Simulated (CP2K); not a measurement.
# The N K edge of imidazole in the gas phase

Imidazole (C₃H₄N₂) as a free molecule: its N 1s excitations, computed by linear-response time-dependent DFT in CP2K (PBE with 45 % exact exchange, aug-cc-pVDZ basis) at a relaxed geometry; the core level is corrected by the GW2X method. Each line is drawn as a Gaussian of 0.4 eV full width. Dashed lines mark the ionisation thresholds.

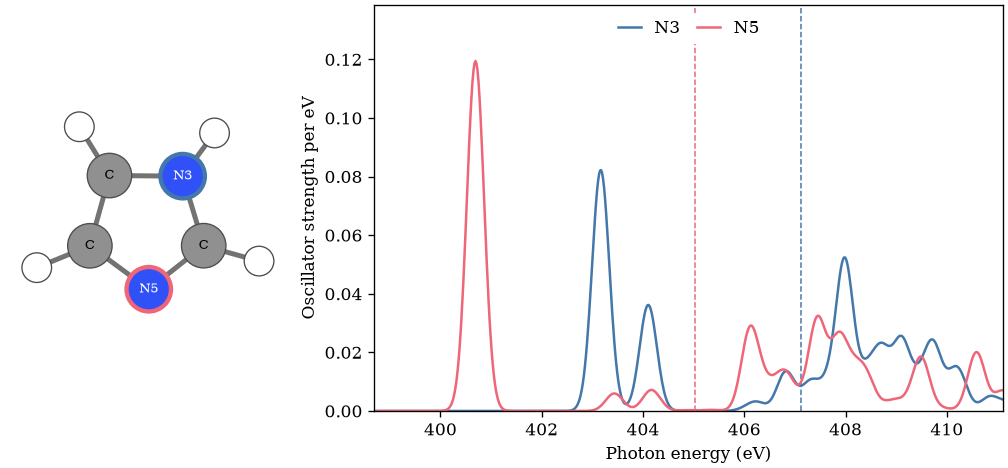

The first maxima lie at 400.7 eV for N5 (bonded to two C) and 403.2 eV for N3 (bonded to two C and H). The level of N3 is the deepest: its ionisation energy, 407.1 eV, exceeds that of N5 by 2.1 eV. N 1s lines computed in this way usually lie within about 1 eV of measured ones; vibrations are left out. Above the threshold the continuum is cut into single lines by the finite basis, so their positions mean little.

Measured cost: 22 s on 2 threads of Arm Neoverse V1, shared host (CP2K, core-level spectrum, PBEh(45%), all-electron, C3H4N2, 9 atoms, basis aug-cc-pVDZ).
